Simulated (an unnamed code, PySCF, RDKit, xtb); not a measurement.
# Solving C2FMg+, step by step

Only the formula C2FMg+ is given (charge +1). Aim: find the structure of lowest free energy at 298.15 K, then its properties.

The funnel: GFN2-xTB relaxations, single points with a density functional, relaxations at B3LYP-D3(BJ)/def2-SVP, harmonic vibrations, and a last energy at a higher level. All values are calculated.

3 further runs of the same task are left out: 3 set aside as unsound or not needed.

## 1. Drawing up candidates

All bonding patterns within simple valence rules are listed by program: one Lewis structure each, at most two rings and one unusual centre or charged pair. O–O, O–halogen and N–halogen bonds and N–N–N chains are not drawn. That gives 3 candidates.

```csv
label,SMILES,spin
c339,F[C]1=[C+][Mg]1,singlet
c608,[F][Mg-]1[C+]=[C+]1,singlet
c809,[C+]#[C][Mg][F],singlet
```

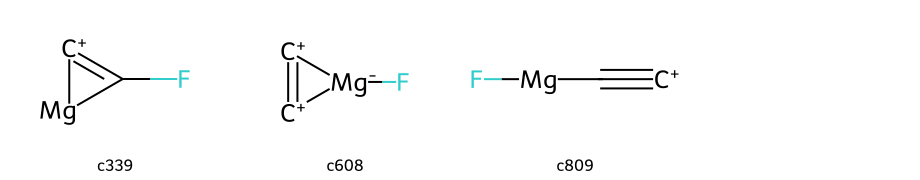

Structural formulas of the candidates.

Candidates are built by distance geometry, with a force field where one applies, in up to four conformers (letters a to d). 16 starts with atoms placed at random are added, to find patterns that the rules miss.

## 2. Cheap relaxation of all starts

All 19 starts are relaxed the same way. One of them, c211 (atoms placed at random), in full:

The input, start.xyz:

```xyz
4
c211
C     -1.417530    -0.980540     0.707410
C     -0.140410    -1.268480     1.145240
F      1.374430     0.263720     0.354070
Mg    -0.568480     0.291950    -0.961510
```

On the command line:

```sh
xtb start.xyz --gfn 2 --opt --chrg 1
```

Log, shortened:

```text
* xtb version 6.7.1
[...]
          :  # basis functions                  22          :
[...]
          :  # electrons                        16          :
[...]
          :  Hamiltonian                  GFN2-xTB          :
[...]
          :  net charge                          1          :
          :  unpaired electrons                  0          :
[...]
   *** convergence criteria satisfied after 120 iterations ***
[...]
   *** GEOMETRY OPTIMIZATION CONVERGED AFTER 36 ITERATIONS ***
[...]
   *** convergence criteria satisfied after 3 iterations ***
[...]
         ::                     SUMMARY                     ::
         :::::::::::::::::::::::::::::::::::::::::::::::::::::
         :: total energy              -8.876523060334 Eh    ::
         :: gradient norm              0.001051262604 Eh/a0 ::
         :: HOMO-LUMO gap              1.325158408101 eV    ::
         ::.................................................::
         :: SCC energy                -9.018733893383 Eh    ::
         :: -> isotropic ES            0.214520327832 Eh    ::
         :: -> anisotropic ES         -0.005796318759 Eh    ::
         :: -> anisotropic XC         -0.002523291587 Eh    ::
         :: -> dispersion             -0.001305842197 Eh    ::
         :: repulsion energy           0.142210833049 Eh    ::
         :: add. restraining           0.000000000000 Eh    ::
         :: total charge               1.000000000014 e     ::
         :::::::::::::::::::::::::::::::::::::::::::::::::::::
[...]
         8        2.0000           -0.7474301             -20.3386 (HOMO)
         9                         -0.6987314             -19.0134 (LUMO)
[...]
     #   Z          covCN         q      C6AA      α(0)
     1   6 C        0.985     0.259    29.038     9.053
     2   6 C        1.776     0.096    28.831     8.680
     3   9 F        0.639    -0.036     9.695     3.674
     4  12 Mg       1.438     0.680   120.972    27.379
[...]
     #   Z sym  total        # sym  WBO       # sym  WBO       # sym  WBO
 ---------------------------------------------------------------------------
     1   6 C    3.703 --     2 C    3.347     3 F    0.243     4 Mg   0.113
     2   6 C    3.893 --     1 C    3.347     4 Mg   0.506
     3   9 F    1.536 --     4 Mg   1.253     1 C    0.243
     4  12 Mg   1.873 --     3 F    1.253     2 C    0.506     1 C    0.113
 ---------------------------------------------------------------------------
[...]
molecular dipole:
                 x           y           z       tot (Debye)
 q only:       -0.462      -1.189       0.706
   full:       -0.801      -1.717       0.944       5.379
molecular quadrupole (traceless):
[...]
          | TOTAL ENERGY               -8.876523060334 Eh   |
          | GRADIENT NORM               0.001051262604 Eh/α |
          | HOMO-LUMO GAP               1.325158408101 eV   |
           -------------------------------------------------
[...]
```

## 3. Distinct minima at GFN2-xTB

19 of the 19 relaxations converged; 13 ended on a minimum already found. 6 distinct structures remain:

```csv
label,start,SMILES after,spin,energy (kcal/mol)
c092,random and drawn,[F][C][C][Mg] ‡,singlet,0.0
c340,random,[F][C][C][Mg] ‡,singlet,0.5
c809a,drawn and random,[C+]#[C][Mg][F],singlet,52.2
c211,random,[C+]#[C][Mg][F],singlet,52.4
c608a,drawn and random,[F][Mg]1[C][C]1 ‡,singlet,55.6
c834,random,[F]1[C]2[Mg][C]12 ‡,singlet,80.2
```

‡ marks the bonded skeleton alone, with all bonds drawn single: no Lewis structure was assigned that passes a check against the bond lengths.

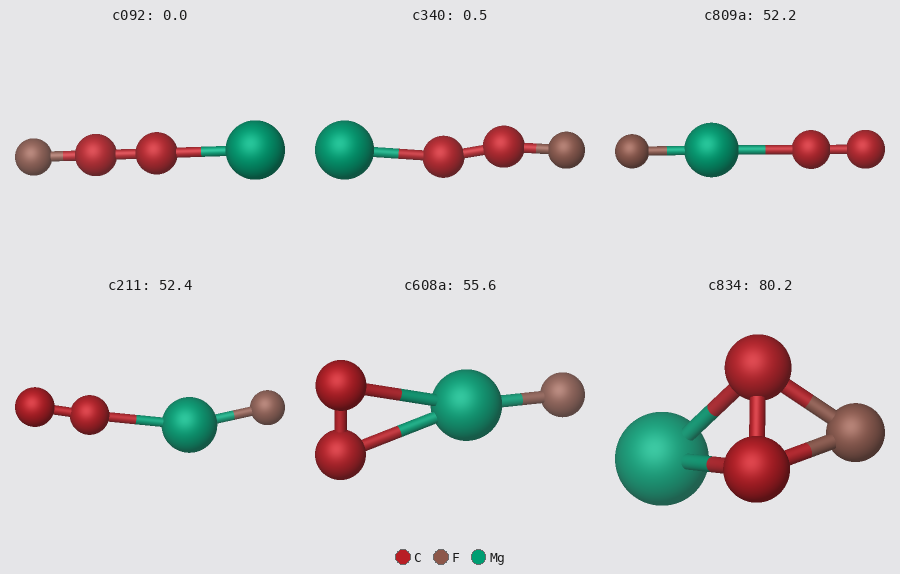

The 6 lowest minima that did not fall apart, with their GFN2-xTB energies in kcal/mol.

## 4. Single points on the low minima

A choice of the minima (the low ones first, few conformers of a pattern, up to a cap) and the lowest that fell apart get a single point at r2SCAN-D4/def2-SVP on the tight-binding geometry, and one at HF/STO-3G for comparison. The lowest singlets are also tried as triplets at the same geometry (label ending in t). The first, c092:

The input, input.yaml:

```yaml
crystal:
  periodic: [false, false, false]
  atoms:
    - symbol: C
      position_ang: [0.837851, 0.554880, -0.097906]
    - symbol: C
      position_ang: [-0.341344, 0.802207, 0.031924]
    - symbol: F
      position_ang: [2.050209, 0.303674, -0.232921]
    - symbol: Mg
      position_ang: [-2.259176, 1.196530, 0.249063]
basis:
  gaussian: {orbitals: def2-SVP}
total_charge: 1
hamiltonian: {xc: r2scan, dispersion: d4}
scf: {lower_state_search: "off"}
```

On the command line:

```sh
dft run input.yaml --threads 1 --pin off --max-ram 2610MiB --events-out events.jsonl --progress --plain --runs-dir runs
```

Log, shortened:

```text
Warning: RAYON_NUM_THREADS=1 ignored (pool sized by the plan → 1); use --threads N
Functional definition: r2SCAN
  name "r2SCAN"
[...]
643 factors; their error is unknown
[...]
mean field -10215.82487503 eV, -375.4246396225 hartree, gradient 9.3e-6 eV, S^2 0.000000; 0 other end points of the search recorded, 0 dependent functions left out
reference -10215.82489110 eV, -375.4246402130 hartree; 16, 16 occupied and 44, 44 virtual orbitals, 643 factors
Total energy: -10215.84075450 eV, -375.4252231824 hartree
Checks for a lower state left out: stability, starts, cluster_reference, orbital_swaps, neighbouring_geometries, increment
```

Run time: 3 s. Hardware: 1 thread of AMD EPYC (Zen 3), shared host.

Relative energies in kcal/mol, each column from its lowest structure that stays in one piece:

```csv
label,SMILES,spin,GFN2-xTB,HF/STO-3G,r2SCAN-D4/def2-SVP
c092,[F][C][C][Mg] ‡,singlet,0.0,0.0,0.0
c340,[F][C][C][Mg] ‡,singlet,0.5,2.5,1.8
c092t,[F][C][C][Mg] ‡,triplet,–,–,58.8
c211t,[C+]#[C][Mg][F],triplet,–,–,74.8
c211,[C+]#[C][Mg][F],singlet,52.4,146.3,113.1
c809a,[C+]#[C][Mg][F],singlet,52.2,146.1,113.1
```

‡ marks the bonded skeleton alone, with all bonds drawn single: no Lewis structure was assigned that passes a check against the bond lengths.

## 5. Relaxing the best candidates

3 candidates are relaxed at B3LYP-D3(BJ)/def2-SVP (chosen among the lowest in one piece, with other spins of them); 1 did not finish. The first, c092:

The input, input.yaml:

```yaml
crystal:
  periodic: [false, false, false]
  atoms:
    - {symbol: C, position_ang: [0.837851, 0.554880, -0.097906]}
    - {symbol: C, position_ang: [-0.341344, 0.802207, 0.031924]}
    - {symbol: F, position_ang: [2.050209, 0.303674, -0.232921]}
    - {symbol: Mg, position_ang: [-2.259176, 1.196530, 0.249063]}
basis:
  gaussian:
    orbitals: def2-SVP
total_charge: 1
hamiltonian:
  xc: {name: B3LYP}
  dispersion: d3bj
scf:
  lower_state_search: "off"
relax:
  f_tol: 0.003
```

On the command line:

```sh
dft run input.yaml --threads 1 --pin off --max-ram 2610MiB --events-out events.jsonl --progress --plain --runs-dir runs
```

Log, shortened:

```text
Warning: RAYON_NUM_THREADS=1 ignored (pool sized by the plan → 1); use --threads N
[...]
Functional definition: B3LYP
  name "B3LYP"
[...]
624 factors; integrals over basis functions are off by at most 1.9e-4 eV
[...]
mean field -10219.39815163 eV, -375.5559551155 hartree, gradient 4.8e-6 eV, S^2 0.000000; 0 other end points of the search recorded, 0 dependent functions left out
[...]
reference -10219.39836870 eV, -375.5559630926 hartree; 16, 16 occupied and 44, 44 virtual orbitals, 624 factors
relax step   1: F+E_penalty+E_count = -10219.54638774 eV  Δ(F+E_penalty+E_count) = +0.000e0 eV  max|allowed force component| = 1.686e0 eV/Å  Δτ_max = 0.0000 Å  (14 SCF iters, accepted)
[...]
relax step   4: F+E_penalty+E_count = -10219.57105656 eV  Δ(F+E_penalty+E_count) = -9.881e-6 eV  max|allowed force component| = 7.599e-3 eV/Å  Δτ_max = 0.0007 Å  (13 SCF iters, accepted)
[...]
relax step   5: F+E_penalty+E_count = -10219.57106425 eV  Δ(F+E_penalty+E_count) = -7.689e-6 eV  max|allowed force component| = 4.739e-4 eV/Å  Δτ_max = 0.0017 Å  (15 SCF iters, accepted)
Total energy: -10219.57127969 eV, -375.5623174543 hartree
Atom 0 at     0.830216     0.557143    -0.097206 Å, force    -0.000474    -0.000076    -0.000273 eV/Å
Atom 1 at    -0.360024     0.803948     0.035743 Å, force     0.000192    -0.000073     0.000237 eV/Å
Atom 2 at     2.053855     0.303361    -0.233973 Å, force     0.000221     0.000093     0.000095 eV/Å
Atom 3 at    -2.236506     1.192839     0.245596 Å, force     0.000061     0.000056    -0.000059 eV/Å
Dipole moment:    -2.510116     0.520271     0.280666 e Å
Checks for a lower state left out: stability, starts, cluster_reference, orbital_swaps, neighbouring_geometries, increment
```

It took 14 s on 1 thread of AMD EPYC (Zen 3), shared host.

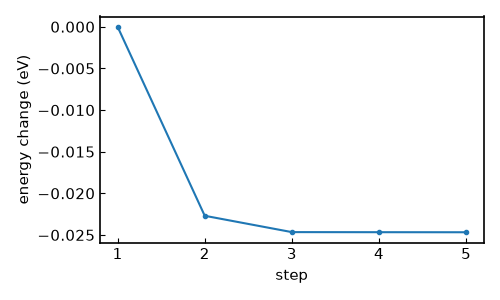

Energy along the run, all evaluated steps.

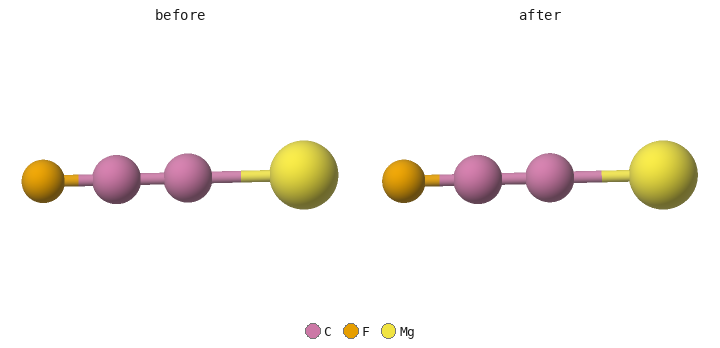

Before and after, at one scale.

After the run. Bond lengths: C1–C2 1.223 Å, C1–F3 1.257 Å, C2–Mg4 1.928 Å. Angles: C1–C2–Mg4 180.0°, C2–C1–F3 180.0°.

## 6. Ranking at B3LYP-D3(BJ)/def2-SVP

```csv
label,spin,r2SCAN-D4/def2-SVP (kcal/mol),"B3LYP-D3(BJ)/def2-SVP, relaxed (kcal/mol)",time,note
c092,singlet,0.0,0.0,14 s,
c340,singlet,1.8,0.0,19 s,same minimum as c092
```

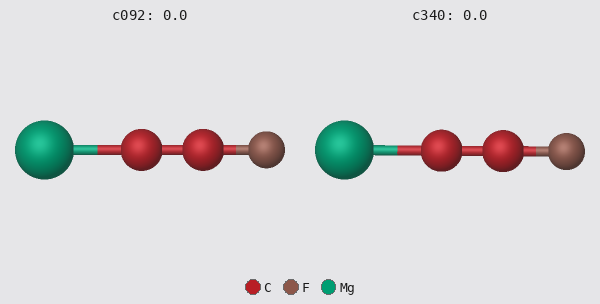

The relaxed structures, with energies at B3LYP-D3(BJ)/def2-SVP in kcal/mol.

## 7. Are they minima? Harmonic frequencies

The lowest few in one piece go on as finalists. Harmonic vibrations at B3LYP-D3(BJ)/def2-SVP test each finalist and give the zero-point energy and the thermal terms. The first, c092:

The input, input.yaml:

```yaml
crystal:
  periodic: [false, false, false]
  atoms:
    - {symbol: C, position_ang: [0.000000, 0.000000, -0.779072]}
    - {symbol: C, position_ang: [0.000000, 0.000000, 0.443736]}
    - {symbol: F, position_ang: [0.000000, 0.000000, -2.036213]}
    - {symbol: Mg, position_ang: [0.000000, 0.000000, 2.371548]}
basis:
  gaussian: {orbitals: def2-SVP}
total_charge: 1
hamiltonian: {xc: {name: B3LYP}, dispersion: d3bj}
scf: {lower_state_search: off}
phonons: {}
```

On the command line:

```sh
dft run input.yaml --threads 1 --pin off --max-ram 2610MiB --events-out events.jsonl --progress --plain --runs-dir runs
```

Log, shortened:

```text
Warning: RAYON_NUM_THREADS=1 ignored (pool sized by the plan → 1); use --threads N
[... 2 set-up lines as earlier in the session ...]
[...]
624 factors; integrals over basis functions are off by at most 2.0e-4 eV
[...]
mean field -10219.42226938 eV, -375.5568414266 hartree, gradient 2.4e-6 eV, S^2 0.000000; 0 other end points of the search recorded, 0 dependent functions left out
[...]
reference -10219.42248482 eV, -375.5568493437 hartree; 16, 16 occupied and 44, 44 virtual orbitals, 624 factors
[...]
624 factors; integrals over basis functions are off by at most 2.0e-4 eV
mean field -10219.42224670 eV, -375.5568405930 hartree, gradient 1.8e-6 eV, S^2 0.000000; 0 other end points of the search recorded, 0 dependent functions left out
[...]
reference -10219.42246213 eV, -375.5568485101 hartree; 16, 16 occupied and 44, 44 virtual orbitals, 624 factors
[...]
624 factors; integrals over basis functions are off by at most 2.0e-4 eV
[...]
624 factors; integrals over basis functions are off by at most 2.0e-4 eV
mean field -10219.42216287 eV, -375.5568375124 hartree, gradient 1.2e-6 eV, S^2 0.000000; 0 other end points of the search recorded, 0 dependent functions left out
[...]
reference -10219.42237821 eV, -375.5568454259 hartree; 16, 16 occupied and 44, 44 virtual orbitals, 624 factors
Total energy: -10219.57127971 eV, -375.5623174552 hartree
Atom 0 at     0.000000     0.000000    -0.779072 Å, force    -0.000000     0.000000     0.000285 eV/Å
Atom 1 at     0.000000     0.000000     0.443736 Å, force    -0.000000    -0.000000    -0.000106 eV/Å
Atom 2 at     0.000000     0.000000    -2.036213 Å, force     0.000000    -0.000000    -0.000124 eV/Å
Atom 3 at     0.000000     0.000000     2.371548 Å, force     0.000000    -0.000000    -0.000054 eV/Å
Dipole moment:    -0.000000    -0.000000     2.578788 e Å
Vibrations: 151.48 151.48 485.29 485.29 503.21 1227.36 2305.76 cm⁻¹, zero-point energy 0.329170 eV
Checks for a lower state left out: stability, starts, cluster_reference, orbital_swaps, neighbouring_geometries, increment
```

It took 62 s on 1 thread of AMD EPYC (Zen 3), shared host.

## 8. Zero-point energy and free-energy terms

At 298.15 K and 1 atm, ideal gas, rigid rotor and harmonic oscillator:

```csv
label,SMILES,spin,point group,lowest mode (cm⁻¹),zero-point (kcal/mol),G − E (kcal/mol)
c092,[F][C][C][Mg] ‡,singlet,C∞v,151,7.6,-8.1
```

‡ marks the bonded skeleton alone, with all bonds drawn single: no Lewis structure was assigned that passes a check against the bond lengths.

## 9. The final energy

Single points at CCSD(T)/def2-TZVPP on the refined geometries decide the order.

c092, CCSD(T)/def2-TZVPP:

The input, input.yaml:

```yaml
crystal:
  periodic: [false, false, false]
  atoms:
    - symbol: C
      position_ang: [0.000000, 0.000000, -0.779072]
    - symbol: C
      position_ang: [0.000000, 0.000000, 0.443736]
    - symbol: F
      position_ang: [0.000000, 0.000000, -2.036213]
    - symbol: Mg
      position_ang: [0.000000, 0.000000, 2.371548]
basis:
  gaussian:
    orbitals: def2-TZVPP
total_charge: 1
correlation:
  method: ccsd_t
  frozen_orbitals: {C: 1, F: 1, Mg: 1}
```

On the command line:

```sh
dft run input.yaml --threads 1 --pin off --max-ram 2610MiB --events-out events.jsonl --progress --plain --runs-dir runs
```

Log, shortened:

```text
Warning: RAYON_NUM_THREADS=1 ignored (pool sized by the plan → 1); use --threads N
Functional definition: HF
  name "HF"
[...]
888 factors; integrals over basis functions are off by at most 1.1e-3 eV
[...]
mean field -10190.54758981 eV, -374.4957165242 hartree, gradient 2.5e-6 eV, S^2 0.000000; 0 other end points of the search recorded, 0 dependent functions left out
4 core orbitals not correlated: weight in the atoms' cores, before any rotation towards them, 1.000 or more for the frozen orbitals, at most 0.000 for the correlated occupied ones
reference -10190.54758981 eV, -374.4957165242 hartree; 12, 12 occupied and 109, 109 virtual orbitals, 888 factors
second order -19.49888851 eV of doubles, -0.00000000 eV of singles
cycle   1  -19.14646214 eV  change    3.5e-1 eV  update   1.0e-1
[...]
cycle  12  -19.67867534 eV  change    2.3e-6 eV  update   2.7e-6
perturbative correction -0.75957403 eV, -0.0279138306 hartree
Total energy: -10210.98583917 eV, -375.2468083347 hartree
```

It took 21 s on 1 thread of AMD EPYC (Zen 3), shared host; peak memory 0.51 GiB.

## 10. Free energies and the winner

Energies in kcal/mol from c092; G adds the thermal terms to the CCSD(T)/def2-TZVPP energy. The columns left of the relaxed level are at the tight-binding geometries.

```csv
label,SMILES,spin,GFN2-xTB,HF/STO-3G,r2SCAN-D4/def2-SVP,B3LYP-D3(BJ)/def2-SVP,HF/def2-TZVPP,MP2/def2-TZVPP,CCSD(T)/def2-TZVPP,G,share at equilibrium,T1
c092,[F][C][C][Mg] ‡,singlet,0.0,0.0,0.0,0.0,0.0,0.0,0.0,0.0,100.0 %,0.014
```

‡ marks the bonded skeleton alone, with all bonds drawn single: no Lewis structure was assigned that passes a check against the bond lengths.

Lowest found: c092, `[F][C][C][Mg]` ‡, a singlet of point group C∞v. Bond lengths: C1–C2 1.223 Å, C1–F3 1.257 Å, C2–Mg4 1.928 Å. Angles: C1–C2–Mg4 180.0°, C2–C1–F3 180.0°.

```xyz
4

C     0.0000    0.0000   -0.7791
C     0.0000    0.0000    0.4437
F     0.0000    0.0000   -2.0362
Mg    0.0000    0.0000    2.3715
```

‡ marks the bonded skeleton alone, with all bonds drawn single: no Lewis structure was assigned that passes a check against the bond lengths.

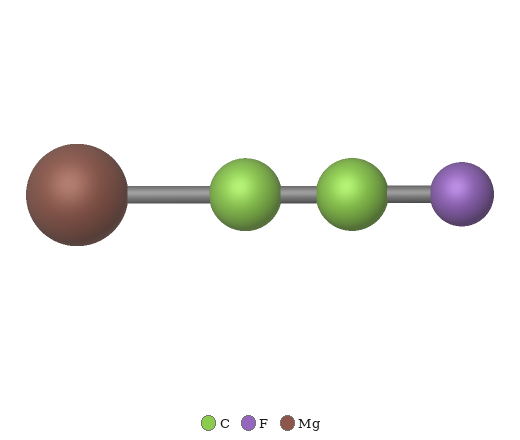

The lowest structure found, seen from a chosen angle (carbon green, fluorine purple, magnesium brown).

## 11. Density, orbitals and dipole (PBE0/def2-TZVPD)

The input, input.yaml:

```yaml
crystal:
  periodic: [false, false, false]
  atoms:
    - {symbol: C, position_ang: [0.000000, 0.000000, -0.779072]}
    - {symbol: C, position_ang: [0.000000, 0.000000, 0.443736]}
    - {symbol: F, position_ang: [0.000000, 0.000000, -2.036213]}
    - {symbol: Mg, position_ang: [0.000000, 0.000000, 2.371548]}
basis:
  gaussian: {orbitals: def2-TZVPD}
total_charge: 1
hamiltonian: {xc: pbe0}
output: {forces: true, orbitals: {seedname: orbitals}}
```

On the command line:

```sh
dft run input.yaml --threads 1 --pin off --max-ram 2610MiB --events-out events.jsonl --progress --plain --runs-dir runs
```

Log, shortened:

```text
Warning: RAYON_NUM_THREADS=1 ignored (pool sized by the plan → 1); use --threads N
Functional definition: PBE0
  name "PBE0"
[...]
853 factors; their error is unknown
[...]
mean field -10218.55018216 eV, -375.5247928121 hartree, gradient 2.1e-5 eV, S^2 0.000000; 0 other end points of the search recorded, 0 dependent functions left out
[...]
reference -10218.55022700 eV, -375.5247944603 hartree; 16, 16 occupied and 133, 133 virtual orbitals, 853 factors
Total energy: -10218.55022700 eV, -375.5247944603 hartree
Atom 0 at     0.000000     0.000000    -0.779072 Å, force    -0.000000    -0.000000     0.752994 eV/Å
Atom 1 at     0.000000     0.000000     0.443736 Å, force    -0.000000    -0.000000    -0.968388 eV/Å
Atom 2 at     0.000000     0.000000    -2.036213 Å, force     0.000000     0.000000     0.429198 eV/Å
Atom 3 at     0.000000     0.000000     2.371548 Å, force     0.000000     0.000000    -0.213804 eV/Å
Dipole moment:    -0.000000     0.000000     2.628133 e Å
```

Wall time 11 s (1 thread of AMD EPYC (Zen 3), shared host).

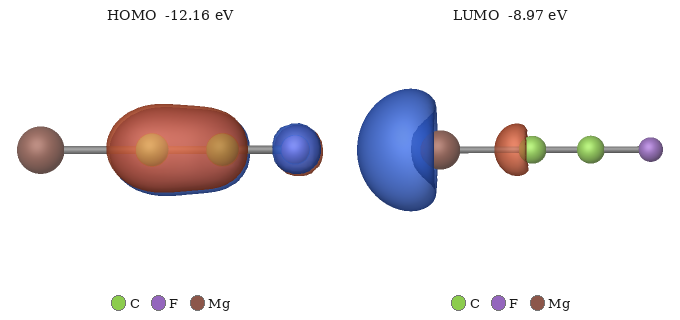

Frontier orbitals of this run, surfaces at ±0.2 Å^-3/2.

## 12. Frequencies after a tight-binding relaxation (GFN2-xTB)

The input, start.xyz:

```xyz
4
c092
C      0.000000     0.000000    -0.779072
C      0.000000     0.000000     0.443736
F      0.000000     0.000000    -2.036213
Mg     0.000000     0.000000     2.371548
```

On the command line:

```sh
xtb start.xyz --gfn 2 --ohess tight --chrg 1
```

Log, shortened:

```text
* xtb version 6.7.1
[...]
          :  # basis functions                  22          :
[...]
          :  # electrons                        16          :
[...]
          :  Hamiltonian                  GFN2-xTB          :
[...]
          :  net charge                          1          :
          :  unpaired electrons                  0          :
[...]
   *** convergence criteria satisfied after 21 iterations ***
[...]
   *** GEOMETRY OPTIMIZATION CONVERGED AFTER 5 ITERATIONS ***
[...]
   *** convergence criteria satisfied after 3 iterations ***
[...]
         ::                     SUMMARY                     ::
         :::::::::::::::::::::::::::::::::::::::::::::::::::::
         :: total energy              -8.960046656455 Eh    ::
         :: gradient norm              0.000146872565 Eh/a0 ::
         :: HOMO-LUMO gap              1.759954756456 eV    ::
         ::.................................................::
         :: SCC energy                -9.096807628296 Eh    ::
         :: -> isotropic ES            0.172260460567 Eh    ::
         :: -> anisotropic ES         -0.008758742348 Eh    ::
         :: -> anisotropic XC         -0.003907275234 Eh    ::
         :: -> dispersion             -0.001775174850 Eh    ::
         :: repulsion energy           0.136760971841 Eh    ::
         :: add. restraining           0.000000000000 Eh    ::
         :: total charge               1.000000000000 e     ::
         :::::::::::::::::::::::::::::::::::::::::::::::::::::
[...]
         8        2.0000           -0.6716147             -18.2756 (HOMO)
         9                         -0.6069376             -16.5156 (LUMO)
[...]
     #   Z          covCN         q      C6AA      α(0)
     1   6 C        1.782     0.284    24.747     8.041
     2   6 C        1.788    -0.023    31.841     9.120
     3   9 F        0.785     0.039     9.035     3.551
Molecule has the following symmetry elements: (Cinf) (sigma)
It seems to be the Cinfv point group
     4  12 Mg       0.824     0.700   324.278    54.656
[...]
          | TOTAL ENERGY               -8.960046656455 Eh   |
          | TOTAL ENTHALPY             -8.943296959722 Eh   |
          | TOTAL FREE ENERGY          -8.975548460002 Eh   |
          | GRADIENT NORM               0.000146880511 Eh/α |
[...]
```

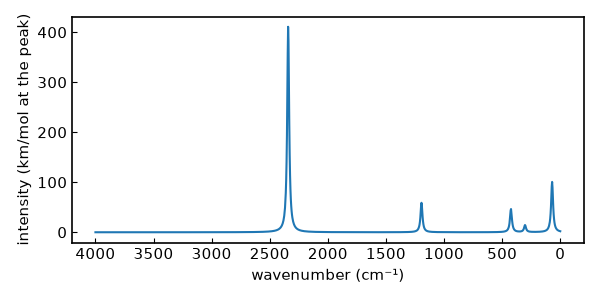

Harmonic infrared spectrum, unscaled, lines broadened by 10 cm⁻¹.

[end of part 1 of 2]
